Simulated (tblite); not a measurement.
## Geometry relaxation of C2H9NOSi2 (part 1 of 2)

- system: C2H9NOSi2, SMILES CC(=O)N([SiH3])[SiH3]
- method: GFN2-xTB geometry optimisation, gas phase (tblite 0.8.0)

It belongs to a series of runs on one base structure; here: H on N replaced by COCH3.

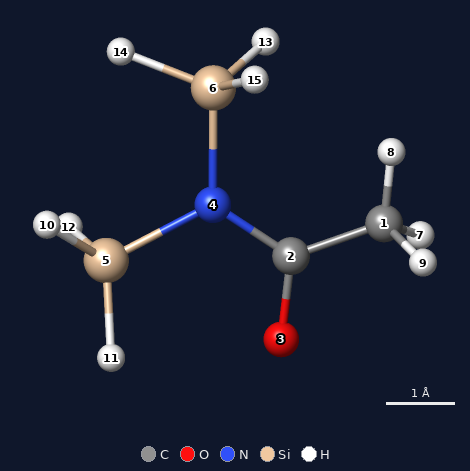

**Figure 1.** The input geometry (ball-and-stick view, seen at a tilt; atoms are numbered from 1 in the order of the input). Bond lengths as drawn: C–C 1.47 Å, C–H 1.10 to 1.12 Å, C–N 1.41 Å, C–O 1.28 Å, H–Si 1.45 to 1.49 Å and N–Si 1.79 to 1.80 Å.

## The input
```
{"job": {"kind": "relax", "xc": "GFN2-xTB", "basis": "xTB"}, "charge": 0, "multiplicity": 1}
C      2.179000     0.114700    -0.050100
C      0.937500    -0.634600     0.197600
O      1.075000    -1.843600     0.601800
N     -0.372000    -0.143600     0.049700
Si    -1.734000    -1.253000     0.435400
Si    -0.756600     1.519000    -0.486900
H      2.794100    -0.412400    -0.816700
H      2.045100     1.158100    -0.376300
H      2.828000     0.142800     0.860000
H     -2.763800    -0.453400     1.120600
H     -1.355300    -2.426300     1.202300
H     -2.318800    -1.610900    -0.882400
H     -0.092200     1.735100    -1.755400
H     -2.216100     1.672200    -0.684800
H     -0.254300     2.444000     0.563400
```

The first line tells a small driver script what to run in tblite; the rest is the geometry in Å.

Run on 1 CPU thread, shared host.

Launched with:
```bash
OMP_NUM_THREADS=1 python <driver script> task.json out
```

## What the program printed
```
step      E/eV     max force
  0    -527.15871    4.429
  1    -527.31185    3.639
  2    -527.39541    0.758
  3    -527.41430    0.465
  4    -527.45904    0.527
  5    -527.47194    0.420
  6    -527.49108    0.260
  7    -527.50216    0.281
  8    -527.51713    0.304
  9    -527.52648    0.250
 10    -527.53186    0.133
 11    -527.53436    0.127
 12    -527.53624    0.142
 13    -527.53847    0.127
 14    -527.54101    0.151
 15    -527.54314    0.126
 16    -527.54463    0.087
 17    -527.54590    0.083
 18    -527.54747    0.096
 19    -527.54973    0.146
 20    -527.55263    0.153
 21    -527.55570    0.125
 22    -527.55876    0.131
 23    -527.56232    0.133
 24    -527.56668    0.206
 25    -527.57171    0.223
 26    -527.57738    0.179
 27    -527.58390    0.221
 28    -527.59139    0.215
 29    -527.59944    0.218
 30    -527.60708    0.233
 31    -527.61446    0.231
 32    -527.62103    0.459
 33    -527.62827    0.394
 34    -527.64020    0.230
 35    -527.65206    0.246
 36    -527.65952    0.212
 37    -527.66695    0.234
 38    -527.67341    0.227
 39    -527.67952    0.273
 40    -527.68428    0.269
 41    -527.68889    0.170
 42    -527.69291    0.169
 43    -527.69651    0.193
 44    -527.70017    0.238
 45    -527.70447    0.245
 46    -527.70875    0.156
 47    -527.71172    0.157
 48    -527.71325    0.108
 49    -527.71420    0.076
 50    -527.71543    0.082
 51    -527.71704    0.092
 52    -527.71885    0.107
 53    -527.72081    0.107
 54    -527.72292    0.106
 55    -527.72518    0.125
 56    -527.72730    0.121
 57    -527.72908    0.106
 58    -527.73058    0.100
 59    -527.73226    0.110
 60    -527.73466    0.129
 61    -527.73778    0.138
 62    -527.74112    0.120
 63    -527.74422    0.118
 64    -527.74676    0.134
 65    -527.74890    0.126
 66    -527.75077    0.107
 67    -527.75220    0.096
 68    -527.75328    0.081
 69    -527.75401    0.081
 70    -527.75440    0.087
 71    -527.75484    0.053
 72    -527.75506    0.038
 73    -527.75523    0.030
 74    -527.75540    0.032
 75    -527.75551    0.017
 76    -527.75555    0.017
 77    -527.75559    0.016
 78    -527.75564    0.020
 79    -527.75570    0.023
 80    -527.75575    0.017
 81    -527.75578    0.010
 82    -527.75580    0.010
 83    -527.75581    0.010
 84    -527.75583    0.012
 85    -527.75587    0.012
 86    -527.75593    0.016
 87    -527.75599    0.018
 88    -527.75605    0.017
 89    -527.75610    0.021
 90    -527.75615    0.024
 91    -527.75625    0.023
 92    -527.75640    0.040
 93    -527.75664    0.072
 94    -527.75698    0.103
 95    -527.75739    0.109
 96    -527.75784    0.069
 97    -527.75822    0.047
 98    -527.75859    0.067
 99    -527.75909    0.110
100    -527.75984    0.162
101    -527.75936    0.186
102    -527.76140    0.101
103    -527.76224    0.050
104    -527.76290    0.133
105    -527.76353    0.054
106    -527.76385    0.058
107    -527.76068    0.334
108    -527.76517    0.047
109    -527.76603    0.043
110    -527.75380    0.590
111    -527.76755    0.038
112    -527.76845    0.037
113    -527.75583    0.568
114    -527.76953    0.036
115    -527.77024    0.038
116    -527.75538    0.602
117    -527.77106    0.039
118    -527.77166    0.042
119    -527.76182    0.527
120    -527.77261    0.048
121    -527.77325    0.047
122    -527.76782    0.451
123    -527.77438    0.051
124    -527.77499    0.058
125    -527.77567    0.184
126    -527.77655    0.088
127    -527.77707    0.057
128    -527.77829    0.044
129    -527.77845    0.038
130    -527.77859    0.037
131    -527.77937    0.033
132    -527.77988    0.046
133    -527.78030    0.045
134    -527.78059    0.056
135    -527.78074    0.035
136    -527.78093    0.027
137    -527.78118    0.044
138    -527.78152    0.060
139    -527.78198    0.060
140    -527.78257    0.053
141    -527.78320    0.049
142    -527.78370    0.052
143    -527.78404    0.045
144    -527.78427    0.088
145    -527.78453    0.050
146    -527.78480    0.042
147    -527.78542    0.042
148    -527.78576    0.053
149    -527.78631    0.039
150    -527.78666    0.045
151    -527.78705    0.051
152    -527.78762    0.080
153    -527.78805    0.115
154    -527.78916    0.084
155    -527.79028    0.117
156    -527.79096    0.058
157    -527.79130    0.044
158    -527.79153    0.043
159    -527.79168    0.033
160    -527.79182    0.027
161    -527.79204    0.037
162    -527.79219    0.035
163    -527.79248    0.031
164    -527.79267    0.026
165    -527.79280    0.026
166    -527.79289    0.027
167    -527.79296    0.033
168    -527.79304    0.027
169    -527.79313    0.016
170    -527.79317    0.015
171    -527.79320    0.012
172    -527.79322    0.013
173    -527.79325    0.015
174    -527.79329    0.017
175    -527.79334    0.016
176    -527.79337    0.012
177    -527.79339    0.011
178    -527.79342    0.011
179    -527.79346    0.015
180    -527.79350    0.016
181    -527.79352    0.014
182    -527.79354    0.009
```

## Trajectory as extended XYZ (Å, eV, eV/Å), 15 of the 183 frames kept, from step=0 to step=182
```
15
Properties=species:S:1:pos:R:3:forces:R:3 step=0 energy=-527.15871
C     2.1790    0.1147   -0.0501    1.2700   1.1090  -0.3430
C     0.9375   -0.6346    0.1976   -1.6880  -3.8270   1.4560
O     1.0750   -1.8436    0.6018   -0.7310   3.4360  -1.2260
N    -0.3720   -0.1436    0.0497    1.3550   0.1720   0.0300
Si   -1.7340   -1.2530    0.4354    0.1890  -0.0720  -0.4100
Si   -0.7566    1.5190   -0.4869    0.0340  -0.3860   0.5910
H     2.7941   -0.4124   -0.8167   -0.5650   0.2450   0.4510
H     2.0451    1.1581   -0.3763   -0.1390  -0.3960   0.0690
H     2.8280    0.1428    0.8600   -0.6890  -0.1850  -0.5030
H    -2.7638   -0.4534    1.1206    0.2530   0.0340   0.0440
H    -1.3553   -2.4263    1.2023    0.0380   0.1550   0.0030
H    -2.3188   -1.6109   -0.8824    0.2340   0.0390   0.2200
H    -0.0922    1.7351   -1.7554    0.1810   0.0480  -0.2630
H    -2.2161    1.6722   -0.6848    0.3960  -0.1480   0.1420
H    -0.2543    2.4440    0.5634   -0.1390  -0.2220  -0.2600
15
Properties=species:S:1:pos:R:3:forces:R:3 step=13 energy=-527.53847
C     2.1132    0.1347   -0.0518    0.0140   0.0330   0.0020
C     0.8725   -0.6748    0.2130   -0.0880  -0.0740  -0.0530
O     0.9722   -1.8394    0.5517    0.0100  -0.1140  -0.0210
N    -0.3519   -0.1176    0.0624   -0.0590   0.0070   0.0180
Si   -1.6857   -1.2539    0.4082    0.0020   0.0240   0.0370
Si   -0.6833    1.5121   -0.4789   -0.0120   0.0460  -0.0310
H     2.6873   -0.3867   -0.8146    0.0470   0.0090  -0.0280
H     1.9166    1.1498   -0.3687   -0.0500   0.0860  -0.0160
H     2.7078    0.1444    0.8578    0.0550   0.0040   0.0550
H    -2.6404   -0.4077    1.1356    0.0120  -0.0350  -0.0460
H    -1.3151   -2.3897    1.2276   -0.0370   0.0340   0.0100
H    -2.2039   -1.6222   -0.9128    0.0540  -0.0300   0.0520
H    -0.0338    1.7304   -1.7799   -0.0220  -0.0010   0.1120
H    -2.1337    1.5853   -0.6313    0.0380   0.0320  -0.0140
H    -0.2264    2.4433    0.5597    0.0370  -0.0230  -0.0770
15
Properties=species:S:1:pos:R:3:forces:R:3 step=26 energy=-527.57738
C     2.0872    0.1465   -0.0511   -0.1080  -0.0560   0.0560
C     0.8500   -0.6996    0.1381   -0.0600   0.0040  -0.1560
O     0.9157   -1.9057    0.3018   -0.0320   0.0140   0.0060
N    -0.3626   -0.0982    0.1279   -0.0490  -0.0570  -0.0780
Si   -1.6683   -1.2813    0.4487   -0.0130   0.0160  -0.0080
Si   -0.6494    1.5242   -0.4623   -0.0390  -0.0120   0.0770
H     2.7114   -0.2977   -0.8290   -0.0600   0.0330   0.1460
H     1.8293    1.1687   -0.3118    0.1610  -0.0670   0.0170
H     2.6391    0.1386    0.8895    0.0460  -0.0150  -0.0900
H    -2.6985   -0.4132    1.0442    0.0550  -0.0460  -0.0990
H    -1.3614   -2.3338    1.4073    0.0800   0.1440  -0.0520
H    -2.0864   -1.7839   -0.8670    0.1080   0.0100   0.1420
H     0.0014    1.7157   -1.7581    0.0230  -0.0360  -0.0620
H    -2.0843    1.6613   -0.6238   -0.1320  -0.0030   0.0180
H    -0.1276    2.4663    0.5238    0.0220   0.0710   0.0830
15
Properties=species:S:1:pos:R:3:forces:R:3 step=39 energy=-527.67952
C     2.0691    0.0966   -0.0359   -0.0370  -0.0150  -0.0430
C     0.7754   -0.6679   -0.0123   -0.0300  -0.1480   0.2270
O     0.7465   -1.8940    0.0085    0.0390   0.0640  -0.0150
N    -0.4005   -0.0297    0.0979   -0.0380  -0.0100  -0.0550
Si   -1.6037   -1.2943    0.4458    0.0210  -0.0810   0.0270
Si   -0.6992    1.6001   -0.4197    0.0430   0.0650  -0.0690
H     2.7244   -0.3336   -0.7886    0.0720  -0.0580   0.0430
H     1.9273    1.1529   -0.2352   -0.0380   0.0040  -0.0040
H     2.5351   -0.0181    0.9452    0.0050  -0.0360  -0.1150
H    -2.7682   -0.4582    0.7770    0.0120  -0.0640  -0.0450
H    -1.1811   -2.0202    1.6288   -0.0310   0.0080   0.0640
H    -1.8557   -2.0811   -0.7503    0.0170   0.0060  -0.0130
H    -0.0328    1.6828   -1.7234   -0.0790   0.1750  -0.0330
H    -2.1435    1.7695   -0.5213    0.0680   0.0120   0.0050
H    -0.0975    2.5030    0.5617   -0.0240   0.0790   0.0240
15
Properties=species:S:1:pos:R:3:forces:R:3 step=52 energy=-527.71885
C     2.0781    0.0442   -0.0484   -0.0260   0.0720  -0.0230
C     0.7597   -0.6646    0.0028    0.0140   0.0280  -0.0360
O     0.6959   -1.8899    0.0835   -0.0120  -0.0830   0.0660
N    -0.4046   -0.0083    0.0357    0.0450  -0.0110   0.0270
Si   -1.5567   -1.3274    0.4341   -0.0350   0.0410  -0.0330
Si   -0.7049    1.6459   -0.4165   -0.0140  -0.0240   0.0630
H     2.7231   -0.4216   -0.7917   -0.0280  -0.0130   0.0470
H     1.9577    1.0992   -0.2607    0.0090   0.0830  -0.0670
H     2.5467   -0.0665    0.9296    0.0350  -0.0360  -0.0360
H    -2.7785   -0.5422    0.6671   -0.0160   0.0270  -0.0360
H    -1.1739   -1.9168    1.7036   -0.0190  -0.0150   0.0400
H    -1.7616   -2.1616   -0.7347    0.0230  -0.0470  -0.0270
H    -0.1115    1.8820   -1.7323    0.0580  -0.0100  -0.0440
H    -2.1483    1.7900   -0.4768   -0.0780   0.0020   0.0110
H    -0.1255    2.5456    0.5826    0.0420  -0.0130   0.0460
15
Properties=species:S:1:pos:R:3:forces:R:3 step=65 energy=-527.74890
C     2.0742    0.0503   -0.1167    0.0060  -0.0230  -0.0220
C     0.7603   -0.6513    0.0658    0.0140  -0.0120  -0.0010
O     0.7152   -1.8598    0.2990    0.0200  -0.0110   0.0110
N    -0.4157   -0.0231    0.0179    0.0350   0.0430   0.0120
Si   -1.5732   -1.3416    0.4075    0.0970  -0.0120   0.0050
Si   -0.7075    1.6519   -0.3484    0.0050   0.0710  -0.0630
H     2.6576   -0.4892   -0.8601    0.0250  -0.0620   0.0190
H     1.9777    1.0854   -0.4256   -0.1170   0.0130   0.0460
H     2.6108   -0.0021    0.8308    0.0130   0.0220  -0.0390
H    -2.8183   -0.5613    0.3911   -0.0560  -0.0260   0.0100
H    -1.3408   -1.8194    1.7633   -0.0270   0.0440  -0.0630
H    -1.5936   -2.2861   -0.6956   -0.0220  -0.0120   0.0010
H    -0.1153    1.9721   -1.6536   -0.0090  -0.0500   0.0210
H    -2.1541    1.8142   -0.3917    0.0280   0.0070   0.0260
H    -0.0817    2.4679    0.6946   -0.0120   0.0080   0.0370
15
Properties=species:S:1:pos:R:3:forces:R:3 step=78 energy=-527.75564
C     2.0708    0.0462   -0.1358    0.0000   0.0040  -0.0040
C     0.7638   -0.6532    0.0857    0.0050   0.0010  -0.0070
O     0.7163   -1.8555    0.3484    0.0030  -0.0080   0.0060
N    -0.4094   -0.0210    0.0208    0.0030  -0.0010  -0.0050
Si   -1.5682   -1.3427    0.3915   -0.0090   0.0150  -0.0090
Si   -0.6968    1.6602   -0.3284   -0.0020  -0.0090   0.0060
H     2.6453   -0.5091   -0.8753   -0.0030  -0.0080   0.0050
H     1.9361    1.0711   -0.4638    0.0040   0.0040   0.0040
H     2.6334    0.0299    0.7969   -0.0080   0.0090  -0.0010
H    -2.8314   -0.5910    0.3119   -0.0020  -0.0080  -0.0020
H    -1.3866   -1.7699    1.7673    0.0060  -0.0050   0.0150
H    -1.5519   -2.3191   -0.6832   -0.0040  -0.0010  -0.0100
H    -0.1107    1.9712   -1.6360    0.0020  -0.0020  -0.0020
H    -2.1411    1.8328   -0.3536   -0.0020   0.0030   0.0080
H    -0.0741    2.4581    0.7316    0.0080   0.0070  -0.0040
```

Time and hardware: the GFN2-xTB geometry optimisation behind this (15 atoms in its input) took 1.9 s of wall time on one thread of Arm Neoverse N1, with a peak memory of 0.18 GiB. The machine was shared, so the time is rough.
